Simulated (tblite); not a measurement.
# Geometry relaxation, with input and output: C₃H₉ClOSi₂

C₃H₉ClOSi₂, computed with GFN2-xTB geometry optimisation, gas phase (tblite 0.8.0).

It belongs to a series of runs on one base structure; here: C replaced by Si.

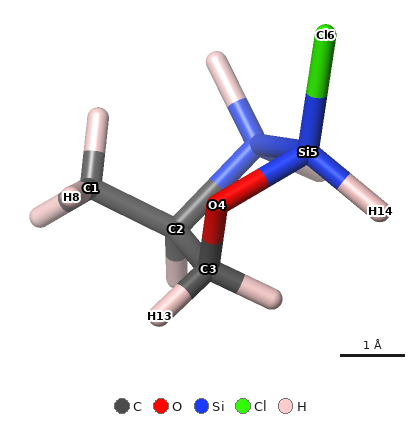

Figure 1. The structure as given in the input (stick view, seen at a tilt; atoms are numbered from 1 in the order of the input).

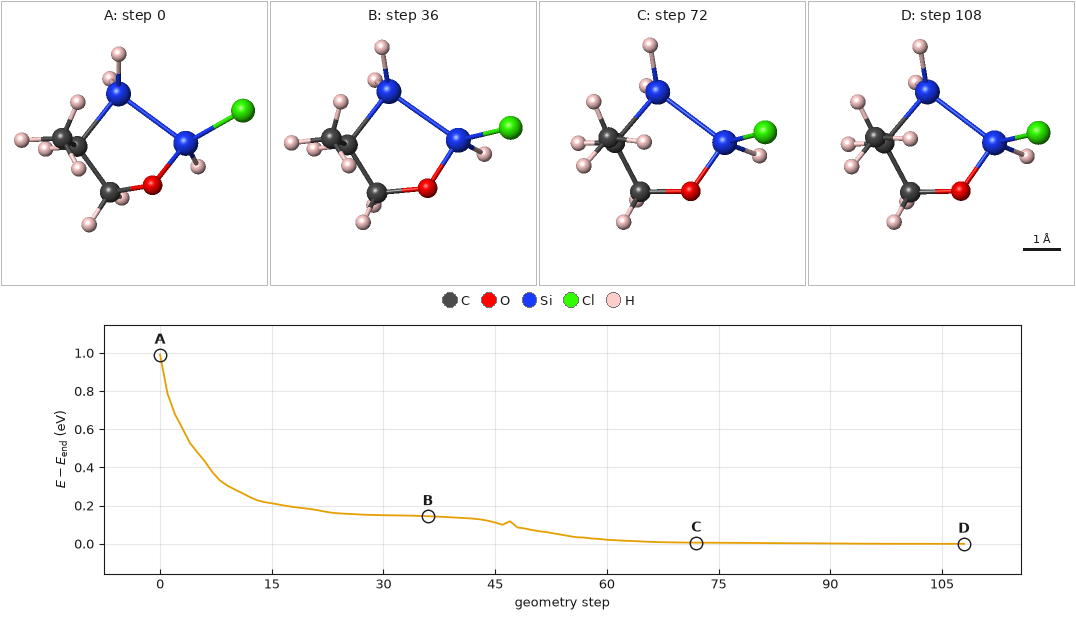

Figure 2. Frames of the relaxation (ball-and-stick view, seen at a tilt) above the curves, on which the letters mark them (steps are counted from 0).

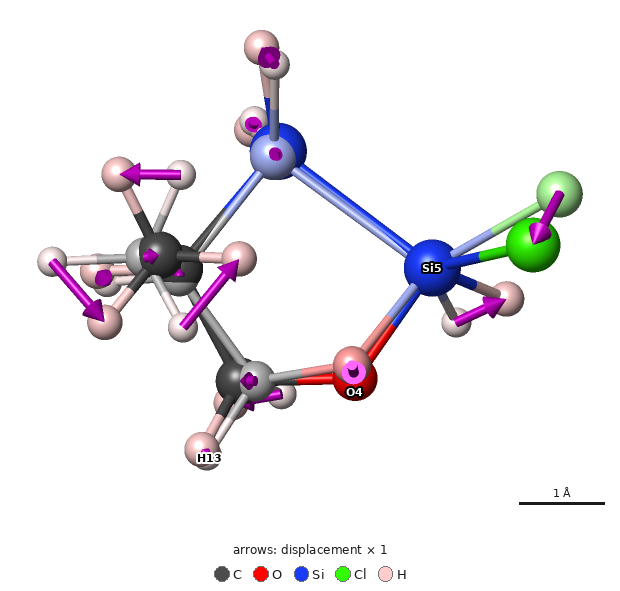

Figure 3. Start (faint) and end (solid) with the displacements as pink arrows, at true length (ball-and-stick view, seen at a tilt). The two geometries are laid on each other by the best rigid fit. The atom that moves furthest after the best rigid fit is H8 (1.05 Å). By element the largest moves are H 1.05 Å, Cl 0.93 Å, O 0.56 Å, C 0.23 Å, Si 0.15 Å. Among the contacts that change: O4–Si5 1.721 → 1.633 Å, Si5–Si7 2.267 → 2.309 Å, C2–Si7 1.888 → 1.928 Å, Si7–H16 1.432 → 1.468 Å. Among the angles that change: C3–O4–Si5 103.5° → 120.6°, Si5–Si7–H15 111.9° → 121.7°, O4–Si5–Cl6 114.9° → 105.3°. The energy falls by 0.991 eV in 108 geometry steps. Largest force component: 1.9 eV/Å at the start, 0.008 eV/Å at the end. (Atoms are counted from 1 in the order of the input.)

These pictures come from the run below.

Input file
```
{"job": {"kind": "relax", "xc": "GFN2-xTB", "basis": "xTB"}, "charge": 0, "multiplicity": 1}
C     -1.859800    -0.116700     0.304300
C     -0.685900    -0.442200    -0.563200
C      0.353800    -1.299500     0.177700
O      0.812200    -0.595400     1.267500
Si     1.849200     0.589600     0.572800
Cl     2.359900     2.122000     1.822300
Si     0.250400     1.155000    -0.932400
H     -1.693600    -0.611400     1.293800
H     -1.893900     0.988600     0.442500
H     -2.811200    -0.516200    -0.099000
H     -0.956100    -0.928800    -1.517000
H      1.227800    -1.527300    -0.455400
H     -0.169000    -2.232400     0.523000
H      2.961400    -0.110500    -0.073600
H     -0.510700     2.330700    -0.504200
H      0.757900     1.203400    -2.270400
```

The first line tells a small driver script what to run in tblite; the rest is the geometry in Å.

Command:
```bash
OMP_NUM_THREADS=1 python <driver script> task.json out
```

Log
```
step      E/eV     max force
  0    -629.52422    2.293
  1    -629.72779    1.158
  2    -629.83617    0.709
  3    -629.90984    0.777
  4    -629.98581    0.681
  5    -630.03525    0.572
  6    -630.08209    0.572
  7    -630.13802    0.647
  8    -630.18176    0.589
  9    -630.20906    0.412
 10    -630.22962    0.314
 11    -630.24853    0.384
 12    -630.26881    0.450
 13    -630.28628    0.325
 14    -630.29623    0.259
 15    -630.30250    0.240
 16    -630.30943    0.262
 17    -630.31645    0.264
 18    -630.32245    0.198
 19    -630.32713    0.190
 20    -630.33170    0.194
 21    -630.33767    0.259
 22    -630.34520    0.265
 23    -630.35153    0.188
 24    -630.35530    0.145
 25    -630.35762    0.129
 26    -630.35956    0.119
 27    -630.36157    0.108
 28    -630.36317    0.085
 29    -630.36422    0.082
 30    -630.36495    0.070
 31    -630.36554    0.058
 32    -630.36613    0.049
 33    -630.36684    0.064
 34    -630.36777    0.084
 35    -630.36893    0.106
 36    -630.37028    0.121
 37    -630.37186    0.123
 38    -630.37378    0.110
 39    -630.37597    0.106
 40    -630.37814    0.103
 41    -630.38025    0.136
 42    -630.38282    0.177
 43    -630.38688    0.222
 44    -630.39368    0.267
 45    -630.40341    0.283
 46    -630.41508    0.287
 47    -630.39654    0.943
 48    -630.42929    0.215
 49    -630.43454    0.169
 50    -630.44297    0.178
 51    -630.44941    0.248
 52    -630.45411    0.200
 53    -630.46117    0.185
 54    -630.46779    0.172
 55    -630.47492    0.218
 56    -630.48064    0.245
 57    -630.48224    0.266
 58    -630.48731    0.145
 59    -630.48927    0.113
 60    -630.49376    0.094
 61    -630.49570    0.096
 62    -630.49812    0.098
 63    -630.49956    0.103
 64    -630.50132    0.090
 65    -630.50321    0.097
 66    -630.50493    0.084
 67    -630.50606    0.080
 68    -630.50683    0.058
 69    -630.50751    0.058
 70    -630.50808    0.045
 71    -630.50845    0.048
 72    -630.50870    0.038
 73    -630.50891    0.031
 74    -630.50914    0.034
 75    -630.50934    0.034
 76    -630.50956    0.035
 77    -630.50979    0.041
 78    -630.51002    0.038
 79    -630.51026    0.040
 80    -630.51054    0.044
 81    -630.51088    0.040
 82    -630.51125    0.044
 83    -630.51155    0.034
 84    -630.51175    0.036
 85    -630.51190    0.033
 86    -630.51206    0.026
 87    -630.51226    0.035
 88    -630.51249    0.033
 89    -630.51272    0.032
 90    -630.51298    0.034
 91    -630.51329    0.036
 92    -630.51364    0.044
 93    -630.51396    0.042
 94    -630.51418    0.032
 95    -630.51434    0.027
 96    -630.51448    0.027
 97    -630.51462    0.024
 98    -630.51473    0.021
 99    -630.51479    0.016
100    -630.51483    0.018
101    -630.51485    0.018
102    -630.51488    0.015
103    -630.51490    0.011
104    -630.51492    0.011
105    -630.51493    0.011
106    -630.51496    0.011
107    -630.51498    0.012
108    -630.51499    0.009
```

Trajectory as extended XYZ (Å, eV, eV/Å), 7 of the 109 frames kept, from step=0 to step=108
```
16
Properties=species:S:1:pos:R:3:forces:R:3 step=0 energy=-629.52422
C    -1.8598   -0.1167    0.3043   -0.8350  -0.2330   1.1200
C    -0.6859   -0.4422   -0.5632    0.7310  -0.2450  -1.4760
C     0.3538   -1.2995    0.1777   -1.2330  -0.9680  -0.3080
O     0.8122   -0.5954    1.2675    1.9160   1.2530   0.1360
Si    1.8492    0.5896    0.5728   -0.5340   0.1360   1.1010
Cl    2.3599    2.1220    1.8223   -0.0510  -0.7780  -0.1330
Si    0.2504    1.1550   -0.9324    0.2970   0.8240   0.0730
H    -1.6936   -0.6114    1.2938   -0.3150   0.6190  -0.5840
H    -1.8939    0.9886    0.4425   -0.5970  -1.0180   0.2150
H    -2.8112   -0.5162   -0.0990    0.4710   0.4690   0.2260
H    -0.9561   -0.9288   -1.5170   -0.1240  -0.1680   0.4920
H     1.2278   -1.5273   -0.4554   -0.6310  -0.5550  -0.1980
H    -0.1690   -2.2324    0.5230    0.7090   0.5150  -0.1100
H     2.9614   -0.1105   -0.0736    0.2510  -0.0240   0.4670
H    -0.5107    2.3307   -0.5042   -0.1050   0.0840  -0.3020
H     0.7579    1.2034   -2.2704    0.0510   0.0880  -0.7190
16
Properties=species:S:1:pos:R:3:forces:R:3 step=18 energy=-630.32245
C    -1.9135   -0.1407    0.3424    0.0770   0.0730  -0.0430
C    -0.6808   -0.3819   -0.5530   -0.0550  -0.0210   0.0770
C     0.3243   -1.2994    0.1607   -0.0140  -0.0040   0.0070
O     1.1050   -0.6117    1.1083    0.0840  -0.0440  -0.1510
Si    1.9676    0.6512    0.5263    0.0380   0.1590   0.1110
Cl    2.3496    1.8326    2.1103   -0.0660  -0.0600  -0.0210
Si    0.3135    1.2251   -0.9998   -0.0330  -0.1270   0.0370
H    -1.7746   -0.6021    1.3201   -0.0020   0.0350  -0.0790
H    -2.0796    0.9204    0.5090   -0.0800   0.0180   0.0030
H    -2.8156   -0.5579   -0.1072    0.1100   0.0450   0.0640
H    -1.0104   -0.9123   -1.4499    0.0620   0.0130   0.0010
H     0.9928   -1.7580   -0.5794   -0.0230  -0.0490   0.0120
H    -0.1877   -2.0950    0.7042   -0.0340  -0.0850   0.0050
H     3.2844    0.1376    0.1087   -0.1270   0.0710  -0.0610
H    -0.5647    2.3789   -0.7934    0.0070   0.0590   0.0640
H     0.6819    1.2221   -2.4187    0.0540  -0.0850  -0.0250
16
Properties=species:S:1:pos:R:3:forces:R:3 step=36 energy=-630.37028
C    -1.8939   -0.1061    0.3569    0.0030  -0.0150  -0.0180
C    -0.6779   -0.3863   -0.5440   -0.0110  -0.0100   0.0440
C     0.3187   -1.3423    0.1372    0.0430   0.0280   0.0060
O     1.2162   -0.6994    1.0086   -0.0360   0.0270   0.0000
Si    1.9442    0.6868    0.5456    0.0660   0.0120  -0.0030
Cl    2.2275    1.7331    2.2374   -0.0330  -0.0370  -0.0230
Si    0.3122    1.2168   -0.9931    0.0010  -0.0770   0.0220
H    -1.7428   -0.5089    1.3564    0.0790   0.0910   0.0070
H    -2.0879    0.9607    0.4483   -0.0400  -0.0460   0.0400
H    -2.7891   -0.5741   -0.0466   -0.0140   0.0120  -0.0050
H    -1.0273   -0.9050   -1.4408    0.0180   0.0480   0.0070
H     0.9058   -1.8623   -0.6307   -0.0170  -0.0240   0.0060
H    -0.2022   -2.0920    0.7424   -0.0090   0.0050  -0.0790
H     3.2809    0.3610    0.0310   -0.0330   0.0080   0.0390
H    -0.5327    2.4020   -0.8273   -0.0230  -0.0210  -0.0120
H     0.7406    1.1249   -2.3927    0.0080   0.0000  -0.0300
16
Properties=species:S:1:pos:R:3:forces:R:3 step=54 energy=-630.46779
C    -1.7343   -0.0106    0.4624    0.0080  -0.0170   0.0580
C    -0.6922   -0.3679   -0.5988   -0.1360   0.0080   0.0450
C     0.2903   -1.3904   -0.0226   -0.0750  -0.0220  -0.0440
O     1.1915   -0.8188    0.8912   -0.0460   0.0040  -0.1160
Si    1.8259    0.6624    0.6251    0.0950   0.0000  -0.0320
Cl    1.8053    1.5594    2.4299   -0.0070   0.0060  -0.0710
Si    0.3356    1.1871   -1.0687    0.0510  -0.0250   0.1350
H    -1.2452    0.0886    1.4273    0.0180   0.0750   0.0840
H    -2.2226    0.9348    0.2351   -0.1000  -0.0840  -0.0100
H    -2.4933   -0.7883    0.5538    0.0360   0.0440  -0.0340
H    -1.2074   -0.8220   -1.4455    0.0560  -0.0710  -0.0870
H     0.8436   -1.8633   -0.8404    0.1610  -0.0020  -0.0190
H    -0.2420   -2.1761    0.5174   -0.0530  -0.0690   0.0700
H     3.2362    0.4685    0.2657   -0.0570   0.0250   0.0370
H    -0.6180    2.2956   -1.0328    0.0960   0.1370  -0.0380
H     0.9188    1.0499   -2.4106   -0.0470  -0.0100   0.0200
16
Properties=species:S:1:pos:R:3:forces:R:3 step=72 energy=-630.50870
C    -1.7292   -0.0135    0.4960   -0.0200   0.0040   0.0070
C    -0.7159   -0.3513   -0.5945   -0.0090   0.0010  -0.0010
C     0.2774   -1.3926   -0.0647   -0.0020   0.0060  -0.0090
O     1.1788   -0.8459    0.8642    0.0080  -0.0100  -0.0160
Si    1.8266    0.6351    0.6246    0.0290  -0.0230  -0.0070
Cl    1.7112    1.5705    2.4052    0.0110   0.0090   0.0120
Si    0.3508    1.1843   -1.0629   -0.0040   0.0150   0.0060
H    -1.2146    0.2993    1.4030   -0.0160   0.0230  -0.0120
H    -2.3917    0.7890    0.1819   -0.0030   0.0220  -0.0170
H    -2.3410   -0.8813    0.7402    0.0020  -0.0230  -0.0020
H    -1.2395   -0.7933   -1.4454   -0.0020  -0.0080   0.0010
H     0.8473   -1.8207   -0.9002    0.0050  -0.0130   0.0250
H    -0.2474   -2.2059    0.4485    0.0240   0.0160  -0.0060
H     3.2499    0.4463    0.3466   -0.0040  -0.0080   0.0000
H    -0.4525    2.4069   -1.0364   -0.0190  -0.0160   0.0150
H     0.8823    0.9821   -2.4174    0.0010   0.0030   0.0040
16
Properties=species:S:1:pos:R:3:forces:R:3 step=90 energy=-630.51298
C    -1.7622   -0.0182    0.4676    0.0130  -0.0160   0.0110
C    -0.7094   -0.3516   -0.5866    0.0070  -0.0260  -0.0040
C     0.2805   -1.3893   -0.0430    0.0020  -0.0170   0.0070
O     1.1991   -0.8425    0.8683   -0.0060  -0.0100   0.0320
Si    1.8635    0.6270    0.6141   -0.0020   0.0020  -0.0290
Cl    1.7987    1.5837    2.3853    0.0040  -0.0020   0.0260
Si    0.3502    1.1952   -1.0342    0.0020  -0.0040  -0.0150
H    -1.2860    0.3346    1.3805    0.0010   0.0290  -0.0100
H    -2.4357    0.7552    0.1059   -0.0040   0.0100   0.0160
H    -2.3557   -0.8967    0.7193    0.0040  -0.0150  -0.0190
H    -1.2048   -0.7993   -1.4512   -0.0180   0.0030  -0.0100
H     0.8380   -1.8380   -0.8757    0.0160   0.0010   0.0080
H    -0.2422   -2.1917    0.4880   -0.0150   0.0150   0.0010
H     3.2785    0.4122    0.3143   -0.0050   0.0020  -0.0130
H    -0.4727    2.4019   -0.9608   -0.0100   0.0180   0.0080
H     0.8526    1.0262   -2.4033    0.0110   0.0110  -0.0100
16
Properties=species:S:1:pos:R:3:forces:R:3 step=108 energy=-630.51499
C    -1.7726   -0.0234    0.4453   -0.0020   0.0000   0.0060
C    -0.7032   -0.3571   -0.5925    0.0010  -0.0030   0.0030
C     0.2797   -1.3878   -0.0213    0.0000  -0.0020  -0.0020
O     1.1826   -0.8287    0.8979   -0.0050  -0.0020   0.0030
Si    1.8699    0.6243    0.6097   -0.0010   0.0000  -0.0010
Cl    1.8674    1.5732    2.3852    0.0050   0.0030   0.0030
Si    0.3457    1.2020   -1.0257    0.0080   0.0010   0.0030
H    -1.3122    0.3585    1.3548    0.0000   0.0000  -0.0030
H    -2.4577    0.7310    0.0653   -0.0030   0.0000  -0.0020
H    -2.3508   -0.9096    0.7059    0.0010  -0.0010  -0.0030
H    -1.1848   -0.8125   -1.4612   -0.0020   0.0050   0.0000
H     0.8522   -1.8484   -0.8369   -0.0020  -0.0010   0.0000
H    -0.2559   -2.1800    0.5123    0.0060   0.0000  -0.0040
H     3.2728    0.3896    0.2660   -0.0020   0.0010  -0.0010
H    -0.4848    2.4022   -0.9150   -0.0040   0.0030  -0.0050
H     0.8442    1.0757   -2.4011   -0.0020  -0.0030   0.0020
```

Results in brief

| quantity | value |
| --- | --- |
| outcome | converged |
| total energy | −630.5150 eV |
| hardware | 1 CPU thread, shared host |
| wall time | 0.96 s |
| peak memory | 0.18 GiB |

Hardware used: one thread of Arm Neoverse V1. The machine was shared with other jobs.
